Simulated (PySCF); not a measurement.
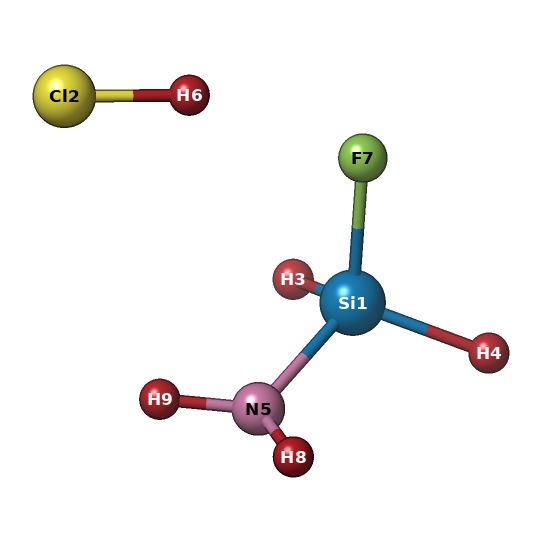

The atoms are numbered. Computed geometry: PBE0-D4/def2-TZVP optimisation. No frequency run is at hand to confirm it as a minimum.

What are the angles H3–Si1–N5, H3–Si1–F7, H4–Si1–N5, H4–Si1–F7, N5–Si1–F7, Si1–N5–H8, Si1–N5–H9?

| angle | degrees |
| --- | --- |
| H3–Si1–N5 | 109.7 |
| H3–Si1–F7 | 104.7 |
| H4–Si1–N5 | 108.9 |
| H4–Si1–F7 | 105.5 |
| N5–Si1–F7 | 113.5 |
| Si1–N5–H8 | 121.6 |
| Si1–N5–H9 | 121.4 |

The PBE0-D4/def2-TZVP run behind this (9 atoms in its input) needed 8 min of wall time on 4 threads of AMD EPYC 7B13. The host was shared with other jobs, which can slow a run.
